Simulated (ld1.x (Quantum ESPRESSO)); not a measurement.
**A PAW potential for europium, from input to tests**

Task: generate the file, and judge it by its errors in other configurations, its logarithmic derivatives, its ghosts and its cutoff.

The numbers are computed with ld1.x (Quantum ESPRESSO) 7.5 (PBE, scalar-relativistic, spin-unpolarised reference atom).

## Step 1: The atom and the settings

The settings as typed:

| Item | Value |
| --- | --- |
| element | europium (Eu, Z = 63) |
| type | PAW |
| frozen core | [Kr] |
| valence charge | 27 |
| reference configuration | 4d10 4f7 5s2 5p6 5d0 6s2 6p0 |
| partial waves | 5s (bound): rcut 2.20, rcutus 2.85 bohr; 6s (bound): rcut 2.20, rcutus 2.85 bohr; 5p (bound): rcut 2.30, rcutus 2.85 bohr; 6p (bound, empty): rcut 2.30, rcutus 2.85 bohr; 4d (bound): rcut 1.10, rcutus 1.30 bohr; 5d (bound, empty): rcut 1.10, rcutus 1.30 bohr; 4f (bound): rcut 0.85, rcutus 1.05 bohr; 4f channel at 2.5 Ry: rcut 0.85, rcutus 1.05 bohr |
| local potential | all-electron potential smoothed inside 1.10 bohr (lloc = -2) |
| core correction | a·sin(br)/r model core, default radius (core density twice the valence density) |
| augmentation charge | BESSEL, radius 0.90 bohr |

An earlier all-electron run gives the scale for the radii.

All-electron outer shells of the reference configuration (PBE, scalar-relativistic, ld1.x):

```tsv
shell	level (eV)	outermost node (bohr)	outermost maximum (bohr)
4s	-347.00	0.29	0.53
4p	-258.32	0.30	0.55
4d	-134.83	0.27	0.57
5s	-44.66	0.67	1.23
5p	-23.77	0.72	1.41
6s	-3.62	1.67	3.60
4f	-2.72	–	0.60
5d	-1.56	0.82	2.16
6p	-1.20	2.02	4.93
```

## Step 2: Generating the potential

File Eu.in:

```
 &input
   title='Eu', zed=63., rel=1, dft='PBE', iswitch=3,
   config='[Xe] 4f7 5d0 6s2 6p0',
   nld=4, rlderiv=3.10, eminld=-12.0, emaxld=5.0, deld=0.04
 /
 &inputp
   pseudotype=3, lpaw=.true., tm=.true., lloc=-2, rcloc=1.10,
   nlcc=.true.,
   which_augfun='BESSEL', rmatch_augfun=0.90,
   file_pseudopw='Eu.UPF', file_wfcaegen='ae.wfc', file_wfcncgen='nc.wfc', file_beta='beta', file_chi='chi', file_wfcusgen='us.wfc'
 /
8
5S  1  0   2.00   0.00  2.20  2.85  0.0
6S  2  0   2.00   0.00  2.20  2.85  0.0
5P  2  1   6.00   0.00  2.30  2.85  0.0
6P  3  1   0.00   0.00  2.30  2.85  0.0
4D  3  2  10.00   0.00  1.10  1.30  0.0
5D  4  2   0.00   0.00  1.10  1.30  0.0
4F  4  3   7.00   0.00  0.85  1.05  0.0
4F  4  3   0.00   2.50  0.85  1.05  0.0
 &test
   configts(1)='4d10 4f7 5s2 5p6 5d0 6s2 6p0'
 /
```

Command:

```sh
$ ld1.x < Eu.in > Eu.out
```

What the program wrote to Eu.out (without the banner and most projector matrices):

```text
     Program LD1 v.7.5
     --------------------------- All-electron run ----------------------------

     Eu
     scalar relativistic calculation

     atomic number is 63.00
     dft =PBE   lsd =0 sic =0 latt =0  beta=0.20 tr2=1.0E-14
     Exchange-correlation= PBE
                           (   1   4   3   4   0   0   0)
     mesh =1261 r(mesh) = 100.16965 a.u. xmin = -7.00 dx = 0.01250
     1 Ry =  13.60569312 eV, c = 137.03599908

     n l     nl                  e(Ry)          e(Ha)          e(eV)
     1 0     1S 1( 2.00)     -3555.2366     -1777.6183    -48371.4578
     2 0     2S 1( 2.00)      -583.8115      -291.9057     -7943.1601
     2 1     2P 1( 6.00)      -520.1192      -260.0596     -7076.5819
     3 0     3S 1( 2.00)      -128.4701       -64.2351     -1747.9252
     3 1     3P 1( 6.00)      -108.6520       -54.3260     -1478.2859
     4 0     4S 1( 2.00)       -25.5039       -12.7520      -346.9986
     4 1     4P 1( 6.00)       -18.9862        -9.4931      -258.3200
     3 2     3D 1(10.00)       -82.1721       -41.0860     -1118.0082
     5 0     5S 1( 2.00)        -3.2828        -1.6414       -44.6643
     5 1     5P 1( 6.00)        -1.7473        -0.8736       -23.7732
     4 2     4D 1(10.00)        -9.9095        -4.9548      -134.8257
     4 3     4F 1( 7.00)        -0.1997        -0.0998        -2.7164
     5 2     5D 1( 0.00)        -0.1144        -0.0572        -1.5568
     6 0     6S 1( 2.00)        -0.2663        -0.1331        -3.6227
     6 1     6P 1( 0.00)        -0.0879        -0.0440        -1.1962

     final scf error:  7.6E-16 reached in  30 iterations

     Etot =  -21688.134433 Ry,  -10844.067217 Ha, -295082.101508 eV

     Ekin =   23237.148930 Ry,   11618.574465 Ha,  316157.517392 eV
     Encl =  -52865.583343 Ry,  -26432.791672 Ha, -719272.903739 eV
     Eh   =    8424.299131 Ry,    4212.149565 Ha,  114618.428746 eV
     Exc  =    -483.999150 Ry,    -241.999575 Ha,   -6585.143907 eV

     normalization and overlap integrals

     s(1S/1S) =  1.000000  <r> =   0.0223  <r2> =    0.0007  r(max) =   0.0142
     s(2S/2S) =  1.000000  <r> =   0.0951  <r2> =    0.0107  r(max) =   0.0806
     s(2P/2P) =  1.000000  <r> =   0.0839  <r2> =    0.0086  r(max) =   0.0652
     s(3S/3S) =  1.000000  <r> =   0.2495  <r2> =    0.0711  r(max) =   0.2275
     s(3P/3P) =  1.000000  <r> =   0.2480  <r2> =    0.0713  r(max) =   0.2247
     s(4S/4S) =  1.000000  <r> =   0.5660  <r2> =    0.3615  r(max) =   0.5256
     s(4P/4P) =  1.000000  <r> =   0.5994  <r2> =    0.4086  r(max) =   0.5526
     s(3D/3D) =  1.000000  <r> =   0.2259  <r2> =    0.0600  r(max) =   0.1839
     s(5S/5S) =  1.000000  <r> =   1.3808  <r2> =    2.1470  r(max) =   1.2298
     s(5P/5P) =  1.000000  <r> =   1.6302  <r2> =    3.0277  r(max) =   1.4111
     s(4D/4D) =  1.000000  <r> =   0.6541  <r2> =    0.4967  r(max) =   0.5737
     s(4F/4F) =  1.000000  <r> =   0.9778  <r2> =    1.3493  r(max) =   0.5956
     s(5D/5D) =  1.000000  <r> =   3.3753  <r2> =   14.4915  r(max) =   2.1584
     s(6S/6S) =  1.000000  <r> =   4.2666  <r2> =   20.7166  r(max) =   3.6034
     s(6P/6P) =  1.000000  <r> =   6.0331  <r2> =   41.9713  r(max) =   4.9252

     ------------------------ End of All-electron run ------------------------

     --------------------- Generating PAW atomic setup --------------------

      Generating local potential from pseudized AE potential:
      Matching radius rcloc =   1.1000
      Enforcing V''(0)=0 (lloc=-2)

      Local pseudo, rcloc= 1.113 Estimated cut-off energy=    25.65 Ry

      Computing core charge for nlcc:

       r > 0.38 : true rho core
       r < 0.38 : rho core = a sin(br)/r    a= 108.46  b=   6.43

      Integrated core pseudo-charge :  15.03
      Wfc-us  5S rcutus= 2.877  Estimated cut-off energy=     7.08 Ry
      Wfc-us  6S rcutus= 2.877  Estimated cut-off energy=    14.40 Ry
      Wfc-us  5P rcutus= 2.877  Estimated cut-off energy=    10.49 Ry
      Wfc-us  6P rcutus= 2.877  Estimated cut-off energy=    19.64 Ry
      Wfc-us  4D rcutus= 1.293  Estimated cut-off energy=    74.95 Ry
      Wfc-us  5D rcutus= 1.293  Estimated cut-off energy=    61.35 Ry
      Wfc-us  4F rcutus= 1.059  Estimated cut-off energy=   139.75 Ry
      Wfc-us  4F rcutus= 1.059  Estimated cut-off energy=   170.13 Ry

     Required augmentation: BESSEL   radius:    0.900000
     Suggested rho cutoff for augmentation: 186.25 Ry

     Estimated PAW energy =-1118.044591 Ryd

     The PAW screened D coefficients
     2.77889     6.03517     0.00000     0.00000     0.00000     0.00000
     0.00000     0.00000
     6.03517     6.95863     0.00000     0.00000     0.00000     0.00000
     0.00000     0.00000
     0.00000     0.00000     0.29588     1.36280     0.00000     0.00000
     0.00000     0.00000
     0.00000     0.00000     1.36280     1.12002     0.00000     0.00000
     0.00000     0.00000
     0.00000     0.00000     0.00000     0.00000    -9.91445    -0.72609
     0.00000     0.00000
     0.00000     0.00000     0.00000     0.00000    -0.72609     0.12661
     0.00000     0.00000
     0.00000     0.00000     0.00000     0.00000     0.00000     0.00000
    -4.52819    -2.69015
     0.00000     0.00000     0.00000     0.00000     0.00000     0.00000
    -2.69015    -1.55883

     The PAW descreened D coefficients (US)
    16.75897    -9.76660     0.00000     0.00000     0.00000     0.00000
     0.00000     0.00000
    -9.76660   -11.74093     0.00000     0.00000     0.00000     0.00000
     0.00000     0.00000
     0.00000     0.00000    16.21461    -6.57690     0.00000     0.00000
     0.00000     0.00000
     0.00000     0.00000    -6.57690    -7.19435     0.00000     0.00000
     0.00000     0.00000
     0.00000     0.00000     0.00000     0.00000    11.13708     2.79574
     0.00000     0.00000
     0.00000     0.00000     0.00000     0.00000     2.79574     0.51394
     0.00000     0.00000
     0.00000     0.00000     0.00000     0.00000     0.00000     0.00000
     5.01398     3.79851
     0.00000     0.00000     0.00000     0.00000     0.00000     0.00000
     3.79851     3.06623

     ------------------- End of pseudopotential generation -------------------

     [... the all-electron block is printed once more ...]


     Computing logarithmic derivative in   3.08217
     Computing logarithmic derivative in   3.08217
     Computing the partial wave expansion
     R is outside the sphere for l=    0 j= 0.00
     R is outside the sphere for l=    0 j= 0.00
     R is outside the sphere for l=    1 j= 0.00
     R is outside the sphere for l=    1 j= 0.00
     R is outside the sphere for l=    2 j= 0.00
     R is outside the sphere for l=    2 j= 0.00
     R is outside the sphere for l=    3 j= 0.00
     R is outside the sphere for l=    3 j= 0.00

     ---------------------- Testing the pseudopotential ----------------------

     Eu
     scalar relativistic calculation

     atomic number is 63.00   valence charge is 27.00
     dft = SLA  PW   PBX  PBC   lsd =0 sic =0 latt =0  beta=0.20 tr2=1.0E-14
     mesh =1261 r(mesh) = 100.16965 xmin = -7.00 dx = 0.01250

     n l     nl             e AE (Ry)        e PS (Ry)    De AE-PS (Ry)
     3 2     4D   1(10.00)       -9.90950       -9.90966        0.00016
     4 3     4F   1( 7.00)       -0.19965       -0.19977        0.00012
     1 0     5S   1( 2.00)       -3.28277       -3.28289        0.00013
     2 1     5P   1( 6.00)       -1.74730       -1.74741        0.00011
     4 2     5D   1( 0.00)       -0.11443       -0.11445        0.00003
     2 0     6S   1( 2.00)       -0.26626       -0.26630        0.00004
     3 1     6P   1( 0.00)       -0.08792       -0.08794        0.00002

     eps = 4.2E-15  iter = 21

     Etot =  -21688.134433 Ry,  -10844.067217 Ha, -295082.101508 eV
     Etotps = -1118.044300 Ry,    -559.022150 Ha,  -15211.767643 eV

     Ekin =    1027.584869 Ry,     513.792434 Ha,   13981.004382 eV
     Encl =   -2263.200839 Ry,   -1131.600419 Ha,  -30792.416085 eV
     Ehrt =     601.570592 Ry,     300.785296 Ha,    8184.784861 eV
     Ecxc =    -483.998922 Ry,    -241.999461 Ha,   -6585.140800 eV
     (Ecc =     -54.554901 Ry,     -27.277450 Ha,    -742.257237 eV)

     ---------------------- End of pseudopotential test ----------------------
```

Wall time 2.9 s (1 thread of Neoverse-N1, shared host). (Generation and the later configuration tests together.)

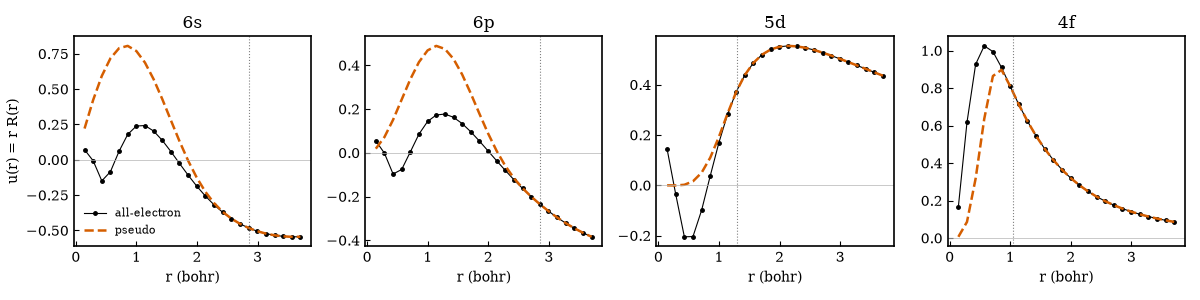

Bound waves of the atom and their pseudo partners (6s, 6p, 5d, 4f), with the matching radii dotted. The curves join 26 sampled radii, too few to resolve the innermost nodes.

## Step 3: Configuration tests

File Eu.test.in:

```
 &input
   title='Eu', zed=63., rel=1, dft='PBE', iswitch=2,
   config='[Xe] 4f7 5d0 6s2 6p0'
 /
 &test
   file_pseudo='Eu.UPF', nconf=8,
   configts(1)='4d10 4f7 5s2 5p6 5d0 6s2 6p0',
   configts(2)='4d10 4f7 5s2 5p6 5d0 6s1 6p0',
   configts(3)='4d10 4f7 5s2 5p6 5d0 6s0 6p0',
   configts(4)='4d10 4f6 5s2 5p6 5d0 6s0 6p0',
   configts(5)='4d10 4f6 5s2 5p6 5d1 6s2 6p0',
   configts(6)='4d10 4f8 5s2 5p6 5d0 6s0 6p0',
   configts(7)='4d10 4f7 5s2 5p6 5d0.5 6s1.5 6p0',
   configts(8)='4d10 4f7 5s2 5p5 5d0 6s2 6p0'
 /
```

Command:

```sh
$ ld1.x < Eu.test.in > Eu.test.out
```

Eu.test.out, the pseudopotential blocks, each with the warnings that came before it (excerpt; [...] marks lines left out):

```text
     ---------------------- Testing the pseudopotential ----------------------

     Eu
     scalar relativistic calculation

     atomic number is 63.00   valence charge is 27.00
     dft =SLA  PW   PBX  PBC   lsd =0 sic =0 latt =0  beta=0.20 tr2=1.0E-14
     mesh =1261 r(mesh) = 100.16965 xmin = -7.00 dx = 0.01250

     n l     nl             e AE (Ry)        e PS (Ry)    De AE-PS (Ry)
     3 2     4D   1(10.00)       -9.90950       -9.90966        0.00016
     4 3     4F   1( 7.00)       -0.19965       -0.19977        0.00012
     1 0     5S   1( 2.00)       -3.28277       -3.28289        0.00013
     2 1     5P   1( 6.00)       -1.74730       -1.74741        0.00011
     4 2     5D   1( 0.00)       -0.11443       -0.11445        0.00003
     2 0     6S   1( 2.00)       -0.26626       -0.26630        0.00004
     3 1     6P   1( 0.00)       -0.08792       -0.08794        0.00002

     eps = 4.2E-15  iter = 21

     Etot =  -21688.134426 Ry,  -10844.067213 Ha, -295082.101416 eV
     Etotps = -1118.044300 Ry,    -559.022150 Ha,  -15211.767644 eV

     Ekin =    1027.584869 Ry,     513.792434 Ha,   13981.004381 eV
     Encl =   -2263.200839 Ry,   -1131.600419 Ha,  -30792.416085 eV
     Ehrt =     601.570592 Ry,     300.785296 Ha,    8184.784861 eV
     Ecxc =    -483.998922 Ry,    -241.999461 Ha,   -6585.140800 eV
     (Ecc =     -54.554901 Ry,     -27.277450 Ha,    -742.257237 eV)

     ---------------------- End of pseudopotential test ----------------------

     Warning: n=1, l=0 expected 0 nodes, found 1
     Warning: n=2, l=0 expected 1 nodes, found 3
     Warning: n=2, l=1 expected 0 nodes, found 1
     Warning: n=3, l=2 expected 0 nodes, found 1
     ---------------------- Testing the pseudopotential ----------------------

     Eu
     [...]
     n l     nl             e AE (Ry)        e PS (Ry)    De AE-PS (Ry)
     3 2     4D   1(10.00)      -10.36329      -10.37503        0.01174  !
     4 3     4F   1( 7.00)       -0.65419       -0.67188        0.01769  !
     1 0     5S   1( 2.00)       -3.74202       -3.76007        0.01806  !
     2 1     5P   1( 6.00)       -2.20537       -2.21985        0.01448  !
     4 2     5D   1( 0.00)       -0.52385       -0.52801        0.00416
     2 0     6S   1( 1.00)       -0.62670       -0.64283        0.01613  !
     3 1     6P   1( 0.00)       -0.39243       -0.39960        0.00717  !

     eps = 2.7E-15  iter = 70

     Etot =  -21687.692061 Ry,  -10843.846031 Ha, -295076.082731 eV
     Etotps = -1117.596420 Ry,    -558.798210 Ha,  -15205.673927 eV
     dEtot_ae =       0.442365 Ry
     dEtot_ps =       0.447880 Ry,   Delta E=      -0.005515 Ry

     [...]
     ---------------------- End of pseudopotential test ----------------------
```

6 tests gave no usable energy difference (4d10 4f7 5s2 5p6 5d0 6s0 6p0; 4d10 4f6 5s2 5p6 5d0 6s0 6p0; 4d10 4f6 5s2 5p6 5d1 6s2 6p0; 4d10 4f8 5s2 5p6 5d0 6s0 6p0; others); the test run stopped with "negative rho".

Energies count from the reference configuration 4d10 4f7 5s2 5p6 5d0 6s2 6p0; the error is all-electron less pseudo. A star marks tests that logged a warning.

```csv
valence configuration,charge,ΔE all-electron (eV),error AE − PS (meV)
4d10 4f7 5s2 5p6 5d0 6s1 6p0 *,+1,6.019,-75
```

## Step 4: Scattering by logarithmic derivatives

Taken from the files of the generation run. The phase is arctan(r·u′/u) with u = r·R, unwrapped, with energies in Ry. A pole is an energy at which the radial function vanishes at the test radius. The pseudo phase is shifted by a multiple of π to meet the all-electron one at the reference energy. Levels narrower than the energy grid can be missing from the poles. Left out: s, p, where the overlap operator is not positive , so their phases aren't trusted. The last column is the largest difference on the grid between −1 and +1 Ry.

```tsv
channel	radius (bohr)	reference (Ry)	poles AE	poles PS	window around the reference with phases within 0.05 rad (Ry)	largest difference near zero (rad)
d	3.08	-0.11	0.60	0.60	the whole range	0.000
f	3.08	-0.20	-0.16, 3.20	-0.16, 3.20	the whole range	0.003
```

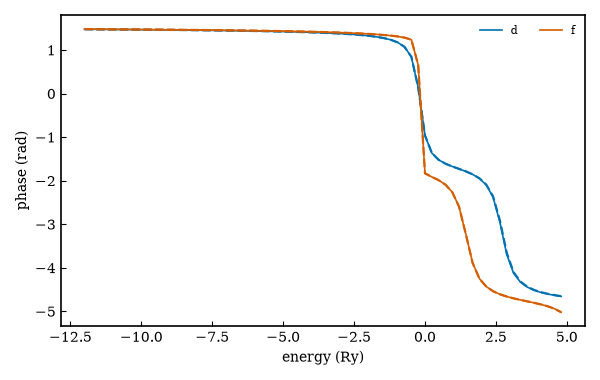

Phases by channel: all-electron solid, pseudo dashed.

## Step 5: Plane-wave convergence, by spherical Bessel functions

This step uses the generator's waves and projectors in a separate script. Basis: spherical Bessel functions vanishing at 20 bohr, q² up to the cutoff; potential fixed at the reference.

No cutoffs are read. The overlap operator is not positive in s, p (lowest eigenvalue -0.549), so the test is not defined there. The ghost test is not conclusive.

## Step 6: Summary of results

| quantity | value |
| --- | --- |
| cutoffs | not determined |
| bound ghosts | not determined |
| largest test error (AE − PS) | -75 meV, for 4d10 4f7 5s2 5p6 5d0 6s1 6p0 (this test logged a warning) (6 tests unsolved) |
| largest phase difference near zero energy, channels read | 0.003 rad |
| lowest eigenvalue of the overlap (Bessel basis) | -0.549 (p) |

In words: The overlap operator is not positive definite in s, p, so a plane-wave run would break down once the basis is large enough. By total energies transferability is fair where solved: the largest error is 75 meV on 6.0 eV, for 4d10 4f7 5s2 5p6 5d0 6s1 6p0. The test run broke off, so later configurations gave nothing; the verdict rests on few tests. No cutoffs are read. Ghosts could not be judged. Near zero energy the phases of the channels with partial waves that could be evaluated agree within 0.003 rad. These are tests on the free atom; a crystal test is still owed.
